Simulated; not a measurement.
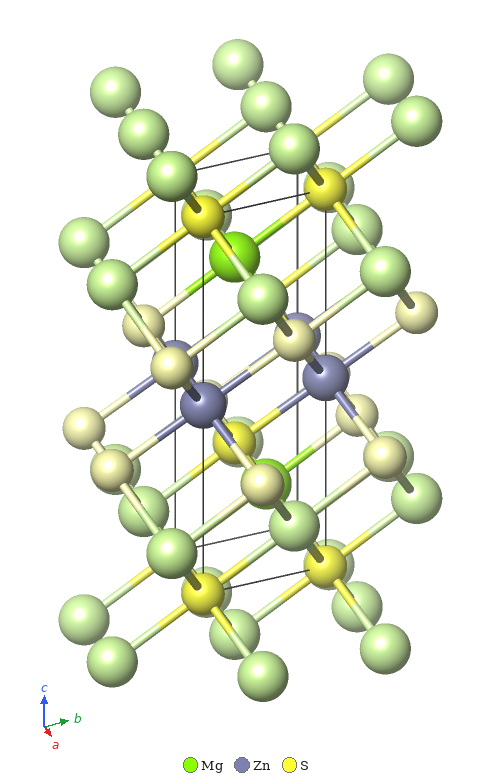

Ball-and-stick model, viewed slightly off an axis. The simulation cell is drawn as a box. The first bonded neighbours in the surrounding cells are also shown, in fainter colours.

This input was run:
```yaml
crystal:
  lattice:
    - [3.6728219212, 0.0, 0.0]
    - [-1.8364109606, 3.1807570873, 0.0]
    - [0.0, 0.0, 8.977185002]
  atoms:
    - { symbol: Mg, position: [0.6666666667, 0.3333333333, 0.8314077185] }
    - { symbol: Mg, position: [0.3333333333, 0.6666666667, 0.1685922815] }
    - { symbol: Zn, position: [0.0, 0.0, 0.5] }
    - { symbol: S, position: [0.3333333333, 0.6666666667, 0.6609780913] }
    - { symbol: S, position: [0.6666666667, 0.3333333333, 0.3390219087] }
    - { symbol: S, position: [0.0, 0.0, 0.0] }
basis:
  ecutwfc: 420
kpoints:
  mp_grid: { grid: [12, 12, 4] }
  band_path:
    path:
      - [[0.0, 0.0, 0.0], [0.5, 0.0, 0.0], [0.33333333, 0.33333333, 0.0], [0.0, 0.0, 0.0], [0.0, 0.0, 0.5], [0.5, 0.0, 0.5], [0.33333333, 0.33333333, 0.5], [0.0, 0.0, 0.5]]
      - [[0.5, 0.0, 0.5], [0.5, 0.0, 0.0]]
      - [[0.33333333, 0.33333333, 0.5], [0.33333333, 0.33333333, 0.0]]
    npoints: 14
hamiltonian:
  xc: pbe
scf:
  occupations: { method: gaussian, width: 0.02 }
  n_extra_bands: 15
output:
  forces: true
  stress: true
  eigenvalues: true
  populations: true
  dos: { projected: true, de: 0.02, nscf_kmesh: { grid: [18, 18, 6] } }
  bader: true
  write_density: true
  write_potential: true
  elf: true
  volumetric_format: npy
```
Run as:
```sh
dft run input.yaml --threads 1 --pin off --max-ram 2560MiB --backend cpu --events-out ev --progress --plain --runs-dir out
```

Computational set-up: unnamed code, DFT PBE, scalar-relativistic, plane waves, PAW, a 420 eV plane-wave basis, a 12×12×4 sampling of the Brillouin zone, Gaussian smearing of 0.02 eV, no spin polarisation.

Q: How charged are the atoms, by the Bader scheme?

A: Mg +1.67 e; Zn +0.98 e; S -1.67 to -1.32 e.

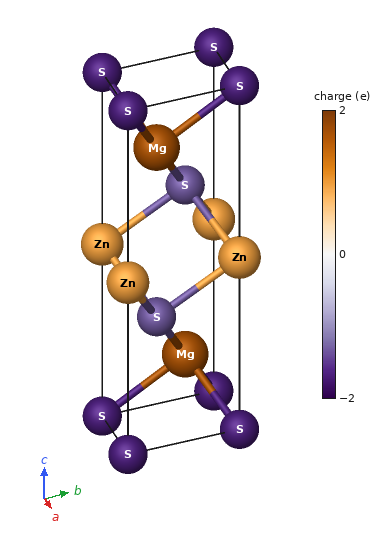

The atoms coloured by those charges.

The structure comes from a structure type filled with these elements by a generator (whether the compound takes this form wasn't checked). Earlier steps of the study may have refined or changed the cell and positions. A calculation with the program used it as input.

Run time: the PBE single point behind this (6 atoms in its input) needed 95 s (wall time) on one thread of Arm Neoverse V1, with a peak memory of 0.67 GiB. The host was shared with other jobs. The program was a development build.
